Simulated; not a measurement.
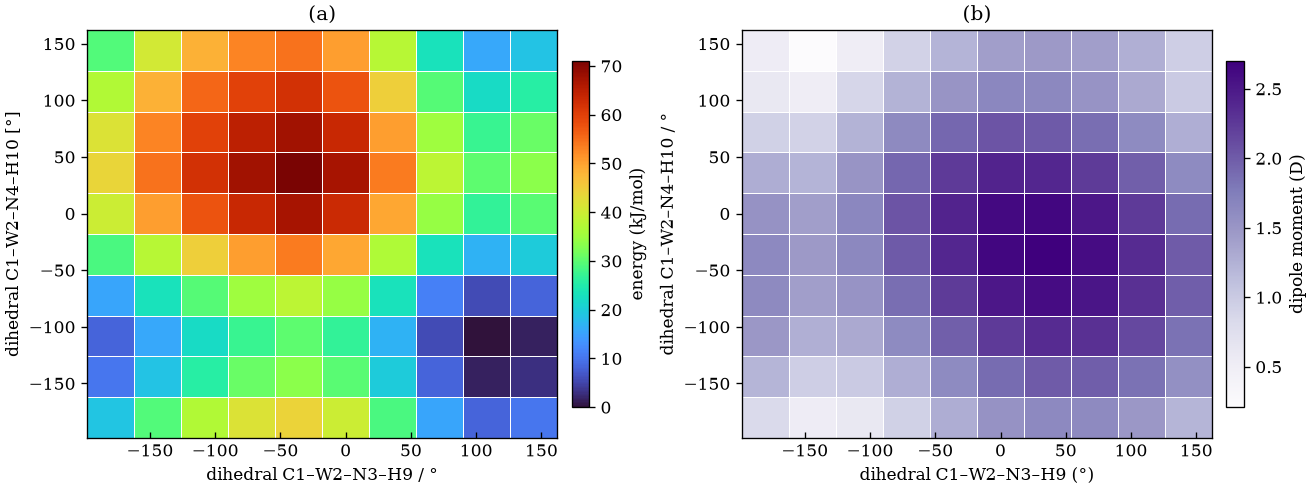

CH5FN2W, SMILES [CH3][W](=[NH])(=[NH])[F]. 
- The first coordinate is: dihedral C1–W2–N3–H9; the second: dihedral C1–W2–N4–H10.
- Nothing is relaxed (all other coordinates rigid).
- Grid: 10 × 10 points; 79 points were computed and 21 follow by symmetry.
- Energies: kJ/mol, counted from the lowest grid point.
- These are results of an electronic-structure code, RKS SPW92 (LDA)/def2-TZVP, not measurements.

Panel (a) is the energy; panel (b) is the computed dipole moment, in D.

Drawn: one coloured cell a grid point.

**How does the dipole moment vary over the map, and what is it at the lowest grid point?**

Leaving out the highest fifth of the energies, it runs from 0.21 D at dihedral C1–W2–N3–H9 = −144°, dihedral C1–W2–N4–H10 = 144° to 2.70 D at dihedral C1–W2–N3–H9 = 36°, dihedral C1–W2–N4–H10 = −36°. At the lowest grid point, dihedral C1–W2–N3–H9 = 108°, dihedral C1–W2–N4–H10 = −108°, it is 2.14 D.

| dihedral C1–W2–N4–H10 ↓, dihedral C1–W2–N3–H9 → | −180 | −144 | −108 | −72 | −36 | 0 | 36 | 72 | 108 | 144 |
| --- | --- | --- | --- | --- | --- | --- | --- | --- | --- | --- |
| 144 | 0.54 | 0.21 | 0.53 | 0.91 | 1.23 | 1.42 | 1.47 | 1.42 | 1.27 | 0.97 |
| 108 | 0.61 | 0.53 | 0.87 | 1.24 | 1.52 | 1.66 | 1.64 | 1.53 | 1.33 | 1.00 |
| 72 | 0.93 | 0.91 | 1.24 | 1.62 | 1.92 | 2.05 | 2.02 | 1.87 | 1.62 | 1.27 |
| 36 | 1.28 | 1.23 | 1.52 | 1.92 | 2.25 | 2.42 | 2.40 | 2.24 | 1.98 | 1.62 |
| 0 | 1.53 | 1.42 | 1.66 | 2.05 | 2.42 | 2.63 | 2.64 | 2.51 | 2.25 | 1.89 |
| −36 | 1.64 | 1.47 | 1.64 | 2.02 | 2.40 | 2.64 | 2.70 | 2.60 | 2.36 | 2.00 |
| −72 | 1.62 | 1.42 | 1.53 | 1.87 | 2.24 | 2.51 | 2.60 | 2.53 | 2.32 | 1.99 |
| −108 | 1.49 | 1.27 | 1.33 | 1.62 | 1.98 | 2.25 | 2.36 | 2.32 | 2.14 | 1.84 |
| −144 | 1.22 | 0.97 | 1.00 | 1.27 | 1.62 | 1.89 | 2.00 | 1.99 | 1.84 | 1.57 |
| −180 | 0.84 | 0.54 | 0.61 | 0.93 | 1.28 | 1.53 | 1.64 | 1.62 | 1.49 | 1.22 |

Run time: the run behind this (10 atoms in its input) needed 8.4 min of wall time on one thread of Arm Neoverse V2. Launch command: `dft run input.yaml --threads 1 --pin off --max-ram 2560MiB --backend cpu --events-out ev --progress --plain --runs-dir out`. The host was shared, so the time is rough. The program was a development build.
